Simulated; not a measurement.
# WC (Qusongite): optical spectrum from first principles

Aim: the dielectric function of WC (Qusongite), and the optical constants that follow from it.

Program: an electronic-structure code. Level of theory: DFT, PBE, plane-wave PAW, default files, scalar-relativistic, independent-particle optical response without local fields. Results are calculated unless marked as measured.

### 1. The starting structure

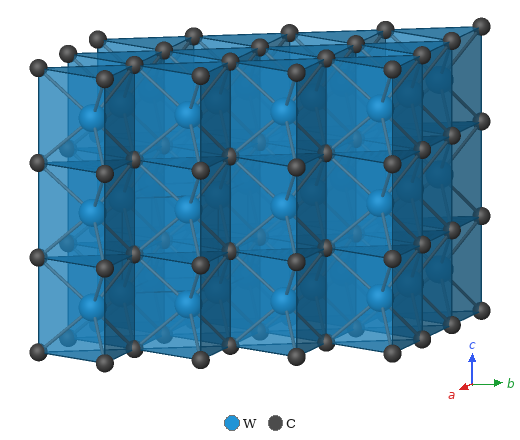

The cell as given, slightly off an axis (tungsten blue, carbon dark grey). 2×3×2 cells are drawn. Some periodic images of atoms are drawn too.

Coordinates:

```cif
data_structure
_symmetry_space_group_name_H-M 'P-6m2'
_symmetry_Int_Tables_number 187
_cell_length_a 2.9065
_cell_length_b 2.9065
_cell_length_c 2.8366
_cell_angle_alpha 90.000
_cell_angle_beta 90.000
_cell_angle_gamma 120.000
_cell_volume 20.75
loop_
_atom_site_label
_atom_site_type_symbol
_atom_site_symmetry_multiplicity
_atom_site_Wyckoff_symbol
_atom_site_fract_x
_atom_site_fract_y
_atom_site_fract_z
_atom_site_occupancy
W1 W 1 a 0.00000 0.00000 0.00000 1
C1 C 1 f 0.66667 0.33333 0.50000 1
```

### 2. Ground state and bands

The self-consistent density comes first; it also tells whether there is a gap, which decides the occupations and the need for a Drude term.

This step: DFT, PBE, plane-wave PAW, default files, scalar-relativistic, ground state.

input.yaml

```yaml
crystal:
  lattice:
    - [2.9065, 0.0, 0.0]
    - [-1.45325, 2.5171028361, 0.0]
    - [0.0, 0.0, 2.8366]
  atoms:
    - { symbol: W, position: [0.0, 0.0, 0.0] }
    - { symbol: C, position: [0.6666666667, 0.3333333333, 0.5] }
kpoints:
  mp_grid: { grid: [9, 9, 8] }
  band_path:
    path:
      - [[0.0, 0.0, 0.0], [0.5, 0.0, 0.0], [0.33333333, 0.33333333, 0.0], [0.0, 0.0, 0.0], [0.0, 0.0, 0.5], [0.5, 0.0, 0.5], [0.33333333, 0.33333333, 0.5], [0.0, 0.0, 0.5]]
      - [[0.5, 0.0, 0.5], [0.5, 0.0, 0.0]]
      - [[0.33333333, 0.33333333, 0.0], [0.33333333, 0.33333333, 0.5]]
    npoints: 5
scf:
  occupations: { method: fermi_dirac, width: 0.05 }
  n_extra_bands: 6
hamiltonian:
  xc: pbe
  pseudopotentials: { kind: paw }
output:
  forces: true
  stress: true
  populations: true
  write_bands: true
```

On the command line:

```console
> dft run input.yaml --threads 4 --pin off --max-ram 8192MiB --backend cpu --events-out ev --progress --plain --runs-dir out
```

Numbers of over 12 decimals in the logs are rounded to 6 here.

Output:

```text
scf.n_extra_bands = 6 over 9 filled bands (N_el = 18.0): the run solves 15 bands
Engine: dft, x86_64-unknown-linux-gnu
Pseudopotentials: kind: paw
Pseudopotential: W, paw, valence charge 14, recommended cutoff 420 eV (normal), W.paw
Pseudopotential: C, paw, valence charge 4, recommended cutoff 420 eV (normal), C.paw
Functional definition: PBE
  parameter kappa = 0.804
  parameter beta = 0.066725
  exchange = pbe_x(kappa = kappa, mu = beta*pi^2/3)
  correlation = pbe_c(beta = beta)
Crystal: 2 atoms, lattice volume = 20.752 Å³
Basis set: ecut = 420 eV, 405 PW (Γ), exchange–correlation on 40×40×40 points (8 copies of the dense FFT grid, shifted against one another)
Bands: 15, of which v1, the nominal top of the filled ones, is band 9 counted from 1 (8 counted from 0)
Symmetry: 12 space group operations
Space group: P-6m2 (ITA 187), of the structure as read, at distance tolerance 2.7e-5 Å
k-points: 60 of 648 (time reversal used)
Non-local potential: W, projectors of the file, l = 0: 3, l = 1: 2, l = 2: 2, l = 3: 1
Non-local potential: C, projectors of the file, l = 0: 2, l = 1: 2, l = 2: 1
PAW form: soft (Blöchl's): semilocal exchange-correlation on the pseudo side does not see the compensation charge
PAW one-centre angular grid: W, 590 points (default); XC on 64 Gauss nodes
PAW one-centre angular grid: C, 110 points (default); XC on 64 Gauss nodes
Initial density: superposition of atomic densities (neutral atoms: chi_scale 0, normalization atom), corrected by the library's trained network
Initial wavefunctions: pseudopotential atomic-orbital guess
Functional: x = pbe(κ = 0.804, μ = 0.219515), c = pbe(β = 0.066725)
SCF iter   1: F=—  HF=-10636.052088 eV  |F-HF|=—  |Δ(HF+E_count)|=         —  Δρ=7.07e-3  dr2=2.52e-3  ethr=1.77e-3  ⟨swp⟩=5.7  Hψ=4696  notcnv=0  defer=22
preconditioner: auto → none  [metal: Δε(μ)=0.103 eV  Ē_g=12.556 eV  σ=0.050 eV  W_gap=0.44  n_scr=8 (ndim 8)  ℏωp=25.8 eV  f_vac=0.000  D(μ)=0.44/eV (n_scr^D=0)  sad-step TF]
SCF iter   2: F=—  HF=-10636.054304 eV  |F-HF|=—  |Δ(HF+E_count)|=   2.22e-3  Δρ=4.10e-3  dr2=9.15e-4  ethr=1.40e-5  ⟨swp⟩=1.6  Hψ=1485  notcnv=0  defer=25
SCF iter   3: F=—  HF=-10636.055345 eV  |F-HF|=—  |Δ(HF+E_count)|=   1.04e-3  Δρ=2.54e-4  dr2=7.35e-6  ethr=5.08e-6  ⟨swp⟩=2.2  Hψ=1165  notcnv=0  defer=25
SCF iter   4: F=—  HF=-10636.055341 eV  |F-HF|=—  |Δ(HF+E_count)|=   3.72e-6  Δρ=6.91e-5  dr2=5.82e-7  ethr=4.09e-8  ⟨swp⟩=2.0  Hψ=1293  notcnv=0  defer=25
iter 5 did not close the SCF: its close was put off for the readings that it lacked (scf_convergence_deferred on its scf_iter line)
SCF iter   5: F=-10636.055341 eV  HF=-10636.055341 eV  |F-HF|=5.48e-10  |Δ(HF+E_count)|=   1.91e-7  Δρ=1.26e-5  dr2=1.92e-8  ethr=3.23e-9  ⟨swp⟩=2.0  Hψ=992  notcnv=0  defer=25
SCF iter   6: F=-10636.055341 eV  HF=-10636.055341 eV  |F-HF|=8.28e-10  |Δ(HF+E_count)|=   8.28e-9  Δρ=3.72e-6  dr2=1.57e-9  ethr=1.07e-10  ⟨swp⟩=5.9  Hψ=3709  notcnv=0
SCF 1 converged in 6 iterations: F = -10636.055341 eV  dr2 = 1.57e-9
  greatest PAW one-centre occupation: 1.000 electrons in one spin orbital (limit 2), on the W atom at site 0 (counted from 0), in its partial waves of l = 0
NSCF: frozen V_eff on 48 k-points
SCF converged after 6 iterations
Free energy (F): -10636.055341 eV
Harris-Foulkes:  -10636.055341 eV  (|F-HF|=8.28e-10)
Internal energy: -10636.051826 eV  (E = F + TS)
E sigma→0 (E₀):  -10636.053584 eV
Entropy (-TS):   -0.003515 eV (-1.758 meV/atom)
Fermi energy:    20.579950 eV
--- Per-component energies (eV) ---
  E_band       = -58.421877
  E_kinetic    = 542.038356
  E_local      = -664.717509  (includes V_loc(G=0)·N_el)
  E_nonlocal   = 25.466242
  E_hartree    = 235.170583
  E_xc         = -316.593514
  E_vxc        = -300.495368  (∫ρ·V_xc dr)
  E_paw        = -8661.156279  (= ΣΔE_a)
  E_vpaw       = -131.053733  (= ΣTr[D̂ρ^β])
  E_aug_tail   = -0.000062  (compensation charges beyond the density's cutoff)
  E_ewald      = -1796.259643
  E_smearing   = -0.003515  (= −TS)
  E_closure    = 0.000000  (closes the sum)
  Σ components = -10636.055341   (vs F -10636.055341, Δ=0.00e0)
--- Forces (eV/Å), atoms counted from 1 ---
  atom   1  W      0.00000000    -0.00000000     0.00000000
  atom   2  C      0.00000000    -0.00000000     0.00000000
  max |Σ_I F_I| component: 3.70e-16 eV/Å
--- Stress (GPa, compression-positive) ---
        5.926055       0.000000      -0.000000
        0.000000       5.926055      -0.000000
       -0.000000      -0.000000       5.123831
  P = ⅓ Tr σ = 5.6586 GPa (56.586 kbar)
--- Band table (eV; the first three rows and the last of 60) ---
  k-point 0: bands = [... 5 lower, 16.2732, 17.2478, 17.2478, 20.6624, 23.8208, 23.8208, 26.1946, 26.1946, ... 2 higher]
  k-point 1: bands = [... 5 lower, 16.0422, 17.4186, 17.4186, 20.6806, 22.7339, 22.7339, 26.7239, 26.7239, ... 2 higher]
  k-point 2: bands = [... 5 lower, 14.9621, 17.8718, 17.8718, 21.2218, 21.2218, 21.5258, 26.5327, 26.5327, ... 2 higher]
  k-point 59: bands = [... 5 lower, 13.3665, 15.1880, 18.9647, 19.9446, 24.9920, 26.9657, 28.1846, 29.7326, ... 2 higher]
--- Löwdin populations: 2 sites ---
  site symbol       q [e]
     0      W     13.1942
     1      C      4.7235
  spilling = 0.004573 (of n_electrons = 18.000000)
```

Run time: 1.9 s. Hardware: 4 threads of Intel Xeon Platinum 8559C (Emerald Rapids), shared host; peak memory 0.52 GiB.

Numbers from this step:

```
free energy         : -10636.0553 eV
Fermi energy        : 20.58 eV
electrons           : 18
symmetry operations : 12
pressure            : 5.659 GPa
volume              : 20.75 Å³
gap on the path     : 0 eV
```

There are states at the Fermi level within the smearing, so the occupations stay smeared and the carriers get a Drude term. The cell is left with a pressure of 5.7 GPa, as it stands unrelaxed at this level.

The electronic bands at the labelled points (eV, zero at the Fermi level; # counts the bands kept):

| point | #2 | #3 | #4 | #5 | #6 | #7 | #8 | #9 |
| --- | --- | --- | --- | --- | --- | --- | --- | --- |
| Γ | -4.31 | -3.33 | -3.33 | 0.08 | 3.24 | 3.24 | 5.62 | 5.62 |
| M | -7.03 | -3.62 | -3.56 | -0.47 | 2.35 | 4.55 | 4.88 | 6.86 |
| K | -6.56 | -4.55 | -3.45 | 0.62 | 0.98 | 2.06 | 3.23 | 9.19 |
| Γ | -4.31 | -3.33 | -3.33 | 0.08 | 3.24 | 3.24 | 5.62 | 5.62 |
| A | -8.63 | -2.02 | -2.02 | -0.57 | -0.57 | 3.66 | 4.53 | 4.53 |
| L | -6.45 | -4.32 | -4.19 | 0.30 | 4.45 | 5.31 | 6.64 | 9.18 |
| H | -7.21 | -5.39 | -1.61 | -0.64 | 4.41 | 6.39 | 7.61 | 9.15 |
| A | -8.63 | -2.02 | -2.02 | -0.57 | -0.57 | 3.66 | 4.53 | 4.53 |
| jump to L | -6.45 | -4.32 | -4.19 | 0.30 | 4.45 | 5.31 | 6.64 | 9.18 |
| M | -7.03 | -3.62 | -3.56 | -0.47 | 2.35 | 4.55 | 4.88 | 6.86 |
| jump to K | -6.56 | -4.55 | -3.45 | 0.62 | 0.98 | 2.06 | 3.23 | 9.19 |
| H | -7.21 | -5.39 | -1.61 | -0.64 | 4.41 | 6.39 | 7.61 | 9.15 |

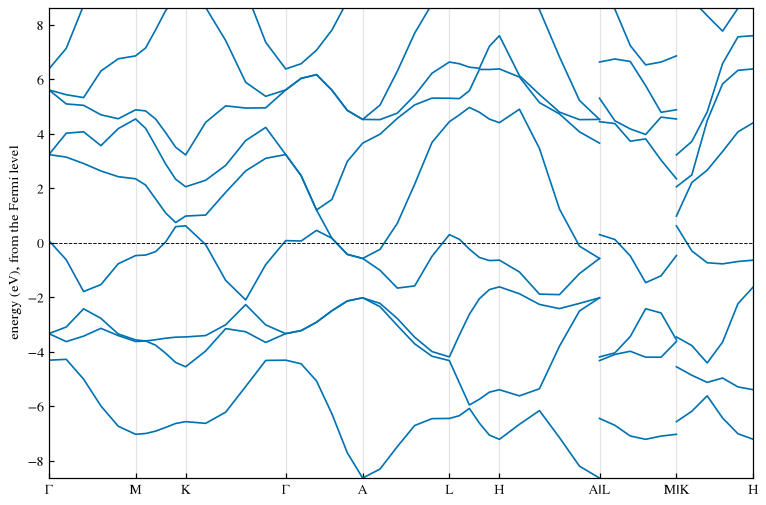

Electronic bands along the path.

### 3. Spectrum

The spectrum is a sum over vertical transitions between filled and empty bands at the fixed density, so many empty bands are needed.

This step: DFT, PBE, plane-wave PAW, default files, scalar-relativistic, independent-particle optical response without local fields.

input.yaml, the sections that differ from step 2:

```yaml
kpoints:
  mp_grid: { grid: [12, 12, 11] }
scf:
  occupations: { method: fermi_dirac, width: 0.05 }
output:
  optics:
    e_range: [0, 14]
    de: 0.05
    sigma: 0.1
    drude_damping: 0.05
    nscf_kmesh: { grid: [18, 18, 15] }
    bands: { spectra_wanted_up_to: 14 }
# crystal, hamiltonian: as in step 2
```

Output:

```text
[...]
Crystal: 2 atoms, lattice volume = 20.752 Å³
Basis set: ecut = 420 eV, 405 PW (Γ)
Bands: 13, of which v1, the nominal top of the filled ones, is band 9 counted from 1 (8 counted from 0)
Symmetry: 12 space group operations
[...]
k-points: 114 of 1584 (time reversal used)
[...]
SCF iter   1: F=—  HF=-10636.053827 eV  |F-HF|=—  |Δ(HF+E_count)|=         —  Δρ=7.19e-3  dr2=2.43e-3  ethr=1.77e-3  ⟨swp⟩=5.7  Hψ=7421  notcnv=0
[...]
SCF iter   8: F=-10636.057322 eV  HF=-10636.057322 eV  |F-HF|=0.00e0  |Δ(HF+E_count)|=  2.04e-10  Δρ=1.77e-7  dr2=5.15e-12  ethr=1.00e-12  ⟨swp⟩=1.6  Hψ=4517  notcnv=0
SCF 1 converged in 8 iterations: F = -10636.057322 eV  dr2 = 5.15e-12
[...]
NSCF: frozen V_eff on 296 k-points
output.optics: what the bands over the 21 summed would add to eps1, eps2 and the energy-loss function is held between a lower and an upper bound (5 Lanczos steps). eps1, eps2 and their loss function (loss_summed_bands) are given on every row as the summed bands alone make them. Along an axis, on a row where the two bounds hold the loss function to about 1 % of the greater of itself and 0.5 % of |1/eps|, its cell (loss_completed) is given, with the completed eps1 and eps2 that it is formed of (a cell that is left empty reads nan in the table and null in the record). The two bounds hold it so along every axis on all 280 rows up to 14.000 eV. [rest of the remark cut]
SCF converged after 8 iterations
Free energy (F): -10636.057322 eV
[...]
Internal energy: -10636.055980 eV  (E = F + TS)
E sigma→0 (E₀):  -10636.056651 eV
Entropy (-TS):   -0.001342 eV (-0.671 meV/atom)
Fermi energy:    20.583652 eV
[...]
--- Band table (eV; the first three rows and the last of 114) ---
  k-point 0: bands = [... 5 lower, 16.2715, 17.2453, 17.2453, 20.6689, 23.8166, 23.8166, 26.1969, 26.1969]
  k-point 1: bands = [... 5 lower, 16.1653, 17.3368, 17.3368, 20.6495, 23.1541, 23.1541, 26.5723, 26.5723]
  k-point 2: bands = [... 5 lower, 15.6732, 17.5961, 17.5961, 20.9151, 22.0067, 22.0067, 26.7919, 26.7919]
  k-point 113: bands = [... 5 lower, 13.4136, 15.2068, 18.8384, 19.9232, 24.9124, 26.9615, 28.1628, 29.8436]
```

Run time: 28 s. Hardware: 4 threads; peak memory 1.3 GiB.

Read-outs, printed or worked out from the files:

* main peak of the optical conductivity above 1 eV, first axis: 8.139 eV
* Drude plasma energy, first axis: 3.250 eV
* bands summed: 21
* spectra valid up to: 23.72 eV
* program's estimate of the k-sum error in Im epsilon: 0.08 %
* electrons in the f-sum: 15.48

The Im ε has structure finer than the step of the table below, so its rows give means over 1 eV, whole bins alone (the curve runs from 0.3 to 14 eV). Peaks (eV: height): E ∥ x or y 3.0: 21.4, 4.2: 20.9, 7.2: 16.1, 8.1: 15.4; E ∥ z 3.0: 32.5, 5.8: 20.5, 7.4: 21.3.

Im ε against photon energy; means over each step:

| photon energy (eV) | E ∥ x or y | E ∥ z |
| --- | --- | --- |
| 1 | 8.16 | 5.67 |
| 2 | 11.2 | 14.1 |
| 3 | 19.3 | 27.4 |
| 4 | 19.3 | 17.0 |
| 5 | 14.9 | 16.1 |
| 6 | 10.2 | 15.2 |
| 7 | 14.2 | 15.7 |
| 8 | 13.3 | 12.4 |
| 9 | 8.67 | 4.95 |
| 10 | 6.34 | 3.84 |
| 11 | 5.27 | 4.08 |
| 12 | 3.50 | 5.17 |
| 13 | 1.84 | 5.02 |

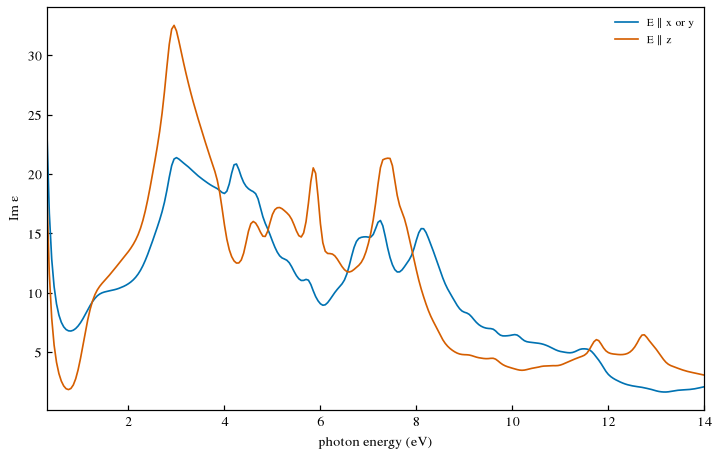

Im ε against photon energy.

Re ε against photon energy:

| photon energy (eV) | E ∥ x or y | E ∥ z |
| --- | --- | --- |
| 1 | 14.2 | 21.2 |
| 2 | 18.8 | 24.2 |
| 3 | 15.8 | 13.8 |
| 4 | 8.29 | 0.403 |
| 5 | 0.286 | 6.36 |
| 6 | 2.43 | -2.83 |
| 7 | 2.83 | 4.45 |
| 8 | 0.367 | -9.96 |
| 9 | -4.78 | -4.78 |
| 10 | -3.49 | -2.71 |
| 11 | -3.45 | -0.696 |
| 12 | -4.45 | -1.53 |
| 13 | -2.32 | -3.23 |
| 14 | -0.819 | -2.02 |

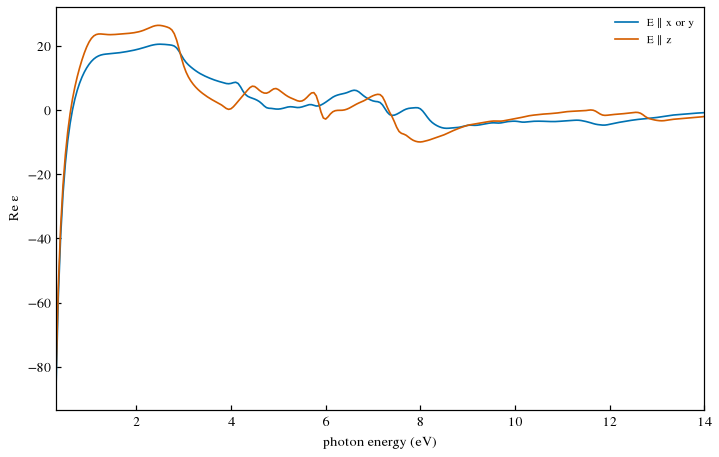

Re ε against photon energy.

(Part 1 of 2 ends here.)

[Logs are printed without paths, hosts, clocks, repeated set-up lines and the standing remarks that a program may print on its own settings, such as how far it seeks lower states.]

[Hosts, paths, dates, database ids (printed as entryN), source tags and the programs' standing remarks are cut or masked in the printed files.]
